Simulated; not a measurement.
# A CdBr2/MgI2 heterostructure: alignment and tunnelling, part 3 of 3

Wanted: offsets, T(E) and decay with thickness for CdBr2/MgI2. The lead is CdBr2 1T layers and the layer set into it MgI2 1T layers, on a common net of side 4.0 Å (+0.0 % and -3.9 % against typed lattice constants near PBE's). Layer spacings come from each crystal relaxed along the normal on that net, and the joins take the mean spacing. The first steps treat the bulk crystals alone.

PBE+D3(BJ) DFT, plane waves, PAW files (the session's first sound run).

So far, slowest decay in the lead, at its filling level (Å⁻¹): step 6 (transmission through the layer, stack CdBr2 12 / MgI2 3 …) 0.204.

### 7. T(E) of the stack, stack CdBr2 12 / MgI2 6, barrier thickness 13.68 Å

Level of this step: PBE DFT, plane waves, PAW files; ballistic transmission by layer matching, the first crystal as both leads.

System of this step: CdBr2 (12) / MgI2 (6). The cell holds 18 atoms: 8 Br, 4 Cd, 4 I and 2 Mg. Its edges and angles: a = 4.000 Å, b = 4.000 Å, c = 38.948 Å, α = 90.0°, β = 90.0°, γ = 120.0°. Regions: 0: CdBr2, 12 atoms (8 Br and 4 Cd); 1: MgI2, 6 atoms (4 I and 2 Mg). The structure's axis is c.

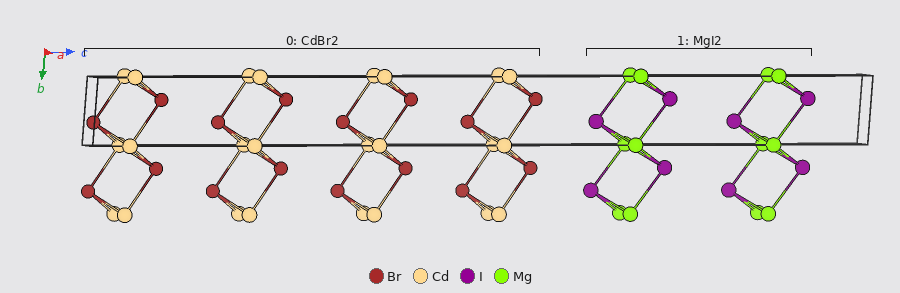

The cell of this step (bromine red, cadmium orange, iodine purple, magnesium green). 1×2×1 cells are drawn. Some periodic images of atoms are drawn too.

A thicker layer on the same net, with the same lead.

input.yaml

```yaml
crystal:
  lattice:
    - [4.0, 0.0, 0.0]
    - [-2.0, 3.4641016151, 0.0]
    - [0.0, 0.0, 38.9478101818]
  atoms:
    - { symbol: Br, position: [0.3333333333, 0.6666666667, 0.0] }
    - { symbol: Cd, position: [0.0, 0.0, 0.0404439819] }
    - { symbol: Br, position: [0.6666666667, 0.3333333333, 0.0808879638] }
    - { symbol: Br, position: [0.3333333333, 0.6666666667, 0.1609729585] }
    - { symbol: Cd, position: [0.0, 0.0, 0.2014169404] }
    - { symbol: Br, position: [0.6666666667, 0.3333333333, 0.2418609223] }
    - { symbol: Br, position: [0.3333333333, 0.6666666667, 0.3219459171] }
    - { symbol: Cd, position: [0.0, 0.0, 0.362389899] }
    - { symbol: Br, position: [0.6666666667, 0.3333333333, 0.4028338808] }
    - { symbol: Br, position: [0.3333333333, 0.6666666667, 0.4829188756] }
    - { symbol: Cd, position: [0.0, 0.0, 0.5233628575] }
    - { symbol: Br, position: [0.6666666667, 0.3333333333, 0.5638068394] }
    - { symbol: I, position: [0.3333333333, 0.6666666667, 0.6487121725] }
    - { symbol: Mg, position: [0.0, 0.0, 0.6928763782] }
    - { symbol: I, position: [0.6666666667, 0.3333333333, 0.7370405839] }
    - { symbol: I, position: [0.3333333333, 0.6666666667, 0.8267662555] }
    - { symbol: Mg, position: [0.0, 0.0, 0.8709304612] }
    - { symbol: I, position: [0.6666666667, 0.3333333333, 0.9150946669] }
kpoints:
  mp_grid: { grid: [8, 8, 1] }
scf:
  occupations: { method: fixed }
  max_iter: 120
hamiltonian:
  xc: pbe
output:
  eigenvalues: true
  dos: { projected: true, e_range: [-5, 7], de: 0.05 }
  transmission:
    leads: [[4, 7]]
    kpoints: [[0.0, 0.0], [0.0, 0.1042]]
    e_range: [-1.5, 4.8]
    de: 0.08
  write_potential: true
  write_density: true
  volumetric_format: npy
  elf: true
checkpoint:
  write: b6.run
  compress: false
  write_wavefunctions: false
```

The run is started by

```
$ dft run input.yaml --threads 4 --pin off --max-ram 8192MiB --backend cpu --events-out ev --progress --plain --runs-dir out
```

Numbers of over 12 decimals in the logs are rounded to 6 here.

The program printed:

```text
[...]
Crystal: 18 atoms, lattice volume = 539.677 Å³
Basis set: ecut = 420 eV, 10607 PW (Γ)
Bands: 135, of which v1, the nominal top of the filled ones, is band 112 counted from 1 (111 counted from 0)
Symmetry: 12 space group operations
[...]
k-points: 10 of 64
[...]
SCF iter   1: F=—  HF=-89199.079350 eV  |F-HF|=—  |Δ(HF+E_count)|=         —  Δρ=6.90e-4  dr2=1.21e-1  ethr=1.77e-3  ⟨swp⟩=5.6  Hψ=4379  notcnv=0  defer=202
[...]
SCF iter   8: F=-89199.047982 eV  HF=-89199.047982 eV  |F-HF|=2.70e-8  |Δ(HF+E_count)|=   1.57e-7  Δρ=2.86e-6  dr2=4.62e-8  ethr=4.46e-11  ⟨swp⟩=19.0  Hψ=8065  notcnv=0
SCF 1 converged in 8 iterations: F = -89199.047982 eV  dr2 = 4.62e-8
[...]
transmission: 13 of 130 steps passed
transmission: 26 of 130 steps passed
[...]
transmission: 130 of 130 steps passed
SCF converged after 8 iterations
Free energy (F): -89199.047982 eV
[...]
Internal energy: -89199.047982 eV  (E = F + TS)
E sigma→0 (E₀):  -89199.047982 eV
Fermi energy:    5.461127 eV
[...]
--- Band table (eV; the first three rows and the last of 10) ---
  k-point 0: bands = [... 108 lower, 5.4068, 5.4068, 5.4611, 5.4611, 7.2847, 7.6005, 7.9502, 8.2844, ... 19 higher]
  k-point 1: bands = [... 108 lower, 4.9656, 5.0016, 5.3210, 5.3965, 7.8379, 8.0315, 8.2615, 8.4618, ... 19 higher]
  k-point 2: bands = [... 108 lower, 4.6351, 4.8257, 5.0806, 5.1846, 8.3190, 8.4233, 8.5641, 8.6874, ... 19 higher]
  k-point 9: bands = [... 108 lower, 4.2262, 4.3205, 4.4700, 4.5606, 8.4516, 8.5513, 8.6795, 8.8005, ... 19 higher]
--- Transmission ---
  basis      : 121 plane waves across, 65 finite elements along
  points     : 2, as listed
[...]
channels       : 0.000000e0 a spin
[...]
slowest decay  : 0.2020 /Å at (0.0000, 0.0000)
  junction   : crystal 0 to crystal 0, 10.98 to 43.66 Å
    transmission   : 0.000000e0 a spin
[...]
```

Elapsed: 27 s, on 4 threads of Intel Xeon 6975P-C (Granite Rapids), shared host; peak memory 1.9 GiB.

This step gave:

```yaml
free_energy: -89199.0480 eV
fermi_energy: 5.461 eV
gap_on_the_k_mesh: 1.824 eV
potential_step_in_the_lower_lead: 11.7 meV
```

One spin. Table of transmission, mean over the listed wavevectors by energy, zero at the highest filled level on the SCF mesh:

```
energy (eV)  transmission, mean over the listed wavevectors
     -1.500                                           0.554
     -1.260                                           0.476
     -1.020                                               0
     -0.460                                               0
      0.020                                               0
      0.500                                               0
      0.980                                               0
      1.460                                               0
      2.020                                         0.00263
      2.500                                         0.00453
      2.980                                          3.7e-4
      3.460                                               0
      4.020                                               0
      4.260                                           0.215
      4.500                                               0
      4.660                                           0.172
```

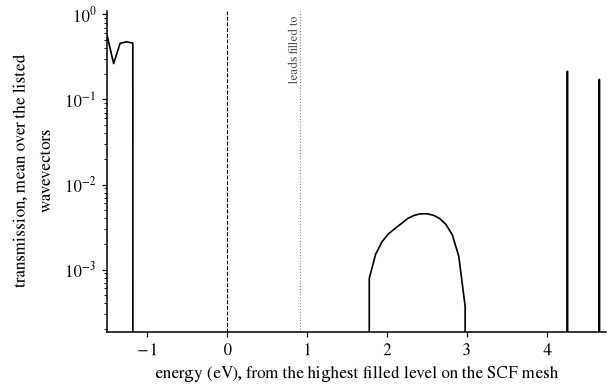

Transmission, mean over the listed wavevectors against energy.

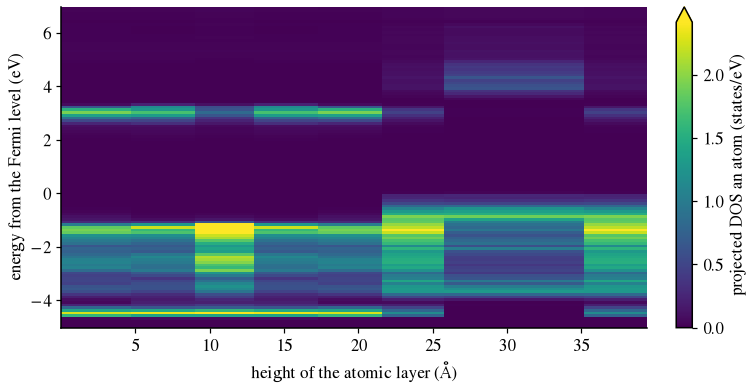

Projected DOS an atom over height of the atomic layer and energy from the Fermi level. Layers: Cd Br Br Cd Br Br Cd Br Br Cd Br I Mg I I Mg I Br; projections on atoms miss part of the total, and the computed bands can run out at the top of the range; a column is the mean of 2 neighbouring layers, the last of those left over.

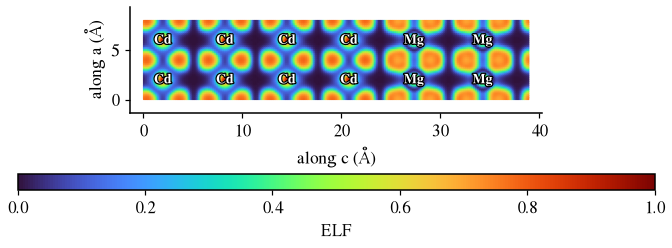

ELF in the ca plane at fractional y = 0.000, with atoms of Cd and Mg within 0.2 Å of it. It is the smooth field of the valence electrons, not physical close to the nuclei. The map starts off the cell's origin, so that atoms lie inside it.

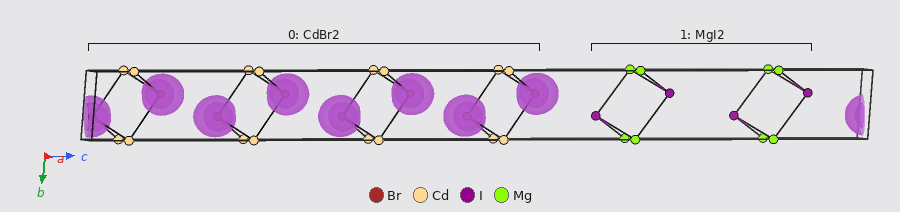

Surface of ELF = 0.84.

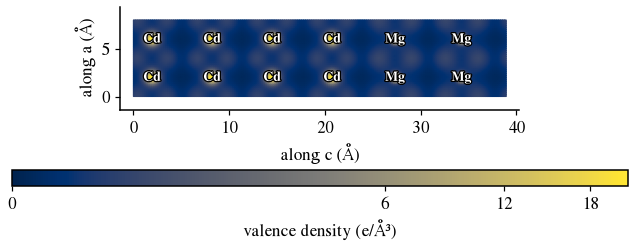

Valence density in the ca plane at fractional y = 0.000, with atoms of Cd and Mg within 0.2 Å of it. It is the smooth field of the valence electrons, not physical close to the nuclei. The map starts off the cell's origin, so that atoms lie inside it. The colour scale is stretched toward low values.

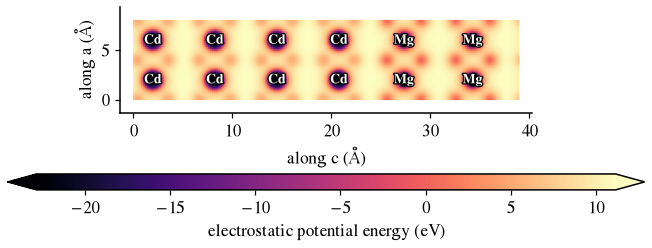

Electrostatic potential energy in the ca plane at fractional y = 0.000, with atoms of Cd and Mg within 0.2 Å of it. With pseudopotentials it is smooth inside the atoms' cores, unlike the true potential. The map starts off the cell's origin, so that atoms lie inside it.

At the listed wavevectors the lead's channels close after -1.18 eV and open again at +1.78 eV (grid energies). At +1.98 eV, 0.2 eV over the upper of these grid energies, the mean transmission is 0.0024, and at -1.38 eV it is 0.36. In the worse lead the potential repeats within 12 meV, which the program lets pass.

### 8. Aligning the bands

This step: Band offsets by the line-up of averaged potentials, PBE DFT, plane waves, PAW files.

The middles of both crystals in the thickest stack are taken as bulk-like. The averaged potential there ties each bulk run's band edges to one scale.

align.yaml

```yaml
offset:
  left: { bulk: { run: CdBr2.run }, window: [6.855, 15.277], period: 6.2695 }
  right: { bulk: { run: MgI2.run }, window: [26.906, 33.841], period: 6.9348 }
  interface: { run: b6.run, axis: 3 }
```

The run is started by

```
$ dft align-bands align.yaml -- --threads 4 --pin off
```

The program printed:

```text
valence offset +1.128 eV, conduction offset +1.712 eV (right less left)
  left: levels by pbe on the potential of pbe; from 6.86 to 15.28 Å its average varies by 0.0002 eV and climbs by -0.0000; the bulk's density to 0.00 %
  right: levels by pbe on the potential of pbe; from 26.91 to 33.84 Å its average varies by 0.0039 eV and climbs by -0.0007; the bulk's density to 0.00 %
  line-up +1.6291 eV
```

Run time: 0.08 s. Hardware: 4 threads.

Numbers from this step:

```
valence-band offset                            : 1.128 eV
conduction-band offset                         : 1.712 eV
line-up of the mean potentials                 : 1.629 eV
climb of the potential across the left window  : -3.49e-6 eV
climb of the potential across the right window : -6.60e-4 eV
```

The valence offset is +1.13 eV. Inside the windows the averaged potential varies by 0.0039 eV at most, within the program's limit of 0.03 eV. By hand: the valence edge lies +0.602 eV from the mean potential in the first crystal and +0.101 eV in the second, and the means differ by +1.629 eV across the join, so the offset is (+0.101) − (+0.602) + (+1.629) = +1.128 eV.

### 9. The alignment as a diagram

This step: Band alignment, PBE DFT, plane waves, PAW files.

No new run: the edges on one scale.

Band alignment, in eV, zero at the valence edge of the left side:

```
             conduction bottom  valence top
CdBr2 (PBE)               2.81         0.00
 MgI2 (PBE)               4.52         1.13
```

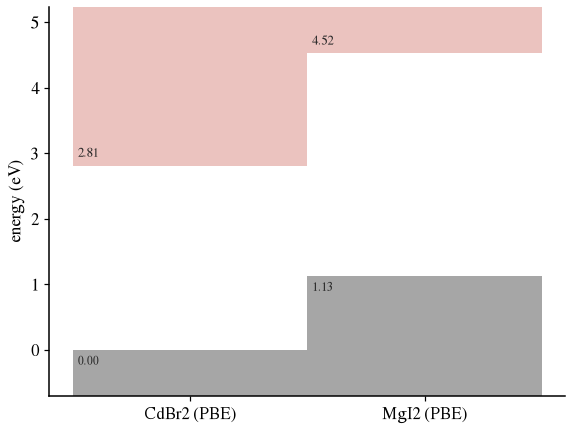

Band alignment. Shaded: valence and conduction bands.

### 10. A check of the settings

This step: PBE DFT, plane waves, PAW files; ballistic transmission by layer matching, the first crystal as both leads; changed: basis.ecutwfc = "25.7 Ry".

System of this step: CdBr2 (12) / MgI2 (3). The cell holds 15 atoms: 8 Br, 4 Cd, 2 I and 1 Mg. Cell: a = 4.000 Å, b = 4.000 Å, c = 32.013 Å, α = 90.0°, β = 90.0°, γ = 120.0°. Regions: 0: CdBr2, 12 atoms (8 Br and 4 Cd); 1: MgI2, 3 atoms (2 I and 1 Mg). The structure's axis is c.

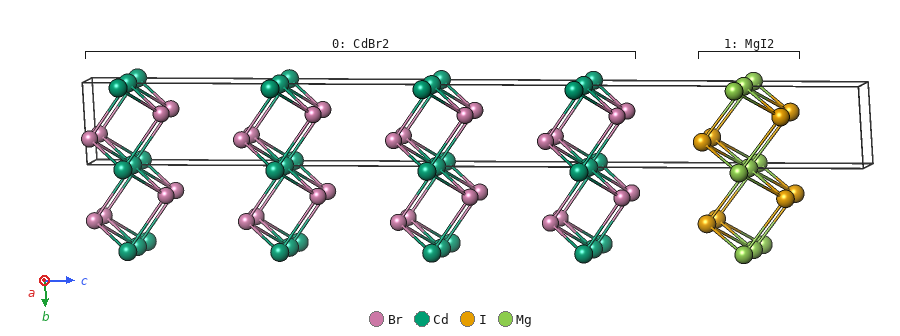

The cell of this step (bromine pink, cadmium teal, iodine orange, magnesium green). 2×2×1 cells are drawn. Some periodic images of atoms are drawn too.

This run repeats an earlier one, its twin (the barrier run, CdBr2 12 / MgI2 3), with one setting changed (basis.ecutwfc; files written aside). It is meant to test whether the cutoff is converged. Where the input is shown as a difference, that is against the step before, not the twin.

input.yaml

```yaml
crystal:
  lattice:
    - [4.0, 0.0, 0.0]
    - [-2.0, 3.4641016151, 0.0]
    - [0.0, 0.0, 32.0129935573]
  atoms:
    - { symbol: Br, position: [0.3333333333, 0.6666666667, 0.0] }
    - { symbol: Cd, position: [0.0, 0.0, 0.0492051619] }
    - { symbol: Br, position: [0.6666666667, 0.3333333333, 0.0984103237] }
    - { symbol: Br, position: [0.3333333333, 0.6666666667, 0.1958437352] }
    - { symbol: Cd, position: [0.0, 0.0, 0.2450488971] }
    - { symbol: Br, position: [0.6666666667, 0.3333333333, 0.2942540589] }
    - { symbol: Br, position: [0.3333333333, 0.6666666667, 0.3916874704] }
    - { symbol: Cd, position: [0.0, 0.0, 0.4408926323] }
    - { symbol: Br, position: [0.6666666667, 0.3333333333, 0.4900977941] }
    - { symbol: Br, position: [0.3333333333, 0.6666666667, 0.5875312056] }
    - { symbol: Cd, position: [0.0, 0.0, 0.6367363675] }
    - { symbol: Br, position: [0.6666666667, 0.3333333333, 0.6859415293] }
    - { symbol: I, position: [0.3333333333, 0.6666666667, 0.7892394853] }
    - { symbol: Mg, position: [0.0, 0.0, 0.8429707647] }
    - { symbol: I, position: [0.6666666667, 0.3333333333, 0.896702044] }
kpoints:
  mp_grid: { grid: [8, 8, 1] }
scf:
  occupations: { method: fixed }
  max_iter: 120
hamiltonian:
  xc: pbe
output:
  eigenvalues: true
  transmission:
    leads: [[4, 7]]
    kpoints: [[0.0, 0.0], [0.0, 0.1042]]
    e_range: [-1.5, 4.8]
    de: 0.08
  write_potential: true
  write_density: true
  volumetric_format: npy
basis:
  ecutwfc: "25.7 Ry"
```

The run is started by

```
$ dft run input.yaml --threads 4 --pin off --max-ram 8192MiB --backend cpu --events-out ev --progress --plain --runs-dir out
```

The program printed:

```text
Warning: basis.ecutwfc = 349.666313 eV is below the records' recommended 420 eV, and the density's cutoff is lower with it unless basis.ecutrho_ratio is high enough to keep the records' density cutoff: compare with a run at a higher cutoff
[...]
Crystal: 15 atoms, lattice volume = 443.585 Å³
Basis set: ecut = 349.666313 eV, 6481 PW (Γ)
Bands: 108, of which v1, the nominal top of the filled ones, is band 90 counted from 1 (89 counted from 0)
Symmetry: 12 space group operations
[...]
k-points: 10 of 64
[...]
SCF iter   1: F=—  HF=-72246.358067 eV  |F-HF|=—  |Δ(HF+E_count)|=         —  Δρ=7.15e-4  dr2=6.43e-2  ethr=1.77e-3  ⟨swp⟩=5.8  Hψ=3510  notcnv=0  defer=157
[...]
SCF iter   8: F=-72246.338699 eV  HF=-72246.338698 eV  |F-HF|=2.81e-8  |Δ(HF+E_count)|=   7.75e-8  Δρ=2.56e-6  dr2=3.58e-8  ethr=5.56e-11  ⟨swp⟩=19.0  Hψ=6378  notcnv=0
SCF 1 converged in 8 iterations: F = -72246.338699 eV  dr2 = 3.58e-8
[...]
transmission: 12 of 108 steps passed
transmission: 22 of 108 steps passed
[...]
transmission: 108 of 108 steps passed
SCF converged after 8 iterations
Free energy (F): -72246.338699 eV
[...]
Internal energy: -72246.338699 eV  (E = F + TS)
E sigma→0 (E₀):  -72246.338699 eV
Fermi energy:    5.361378 eV
[...]
--- Band table (eV; the first three rows and the last of 10) ---
  k-point 0: bands = [... 86 lower, 5.1024, 5.1024, 5.3614, 5.3614, 7.1946, 7.5616, 7.8427, 8.2271, ... 14 higher]
  k-point 1: bands = [... 86 lower, 4.6411, 4.7801, 4.9023, 5.2868, 7.7571, 7.9722, 8.1731, 8.3932, ... 14 higher]
  k-point 2: bands = [... 86 lower, 4.2397, 4.5330, 4.6033, 5.0624, 8.2456, 8.3446, 8.4935, 8.6113, ... 14 higher]
  k-point 9: bands = [... 86 lower, 4.0329, 4.1055, 4.2921, 4.4073, 8.3725, 8.4867, 8.5957, 8.7296, ... 14 higher]
--- Transmission ---
  basis      : 97 plane waves across, 54 finite elements along
  points     : 2, as listed
[...]
channels       : 0.000000e0 a spin
[...]
slowest decay  : 0.2038 /Å at (0.0000, 0.0000)
  junction   : crystal 0 to crystal 0, 10.98 to 36.72 Å
    transmission   : 0.000000e0 a spin
[...]
```

The job ended after 13 s (4 threads; peak memory 1.1 GiB).

This number moved little. The mean transmission between -1.50 and +4.74 eV is 0.0439 against 0.0439 in the twin: no change within 1 %, at 0.71 times the CPU time.

The two runs compared:

```
              quantity   this run  sound run  difference
      free energy (eV)  -72246.34  -72246.37      0.0303
     Fermi energy (eV)     5.3614     5.3611      3.3e-4
gap on the k-mesh (eV)     1.8332     1.8323      8.9e-4
```

### 11. Summary of results

| Property | Result |
| --- | --- |
| valence-band offset (barrier less lead) | 1.13 eV |
| conduction-band offset (barrier less lead) | 1.71 eV |

What this shows: On joins as laid the valence offset is +1.13 eV and the conduction offset +1.71 eV. The gaps are staggered (type II): the layer blocks electrons and collects holes. The offsets join the lowest edges, whatever their valley, so carriers of one wavevector can meet a higher barrier. A semilocal functional narrows gaps, and that error enters the offsets. The transmission is the mean over the listed wavevectors alone, without spin-orbit coupling.

[Logs are printed without paths, hosts, clocks, repeated set-up lines and the standing remarks that a program may print on its own settings, such as how far it seeks lower states.]

[Hosts, paths, dates, database ids (printed as entryN), source tags and the programs' standing remarks are cut or masked in the printed files.]
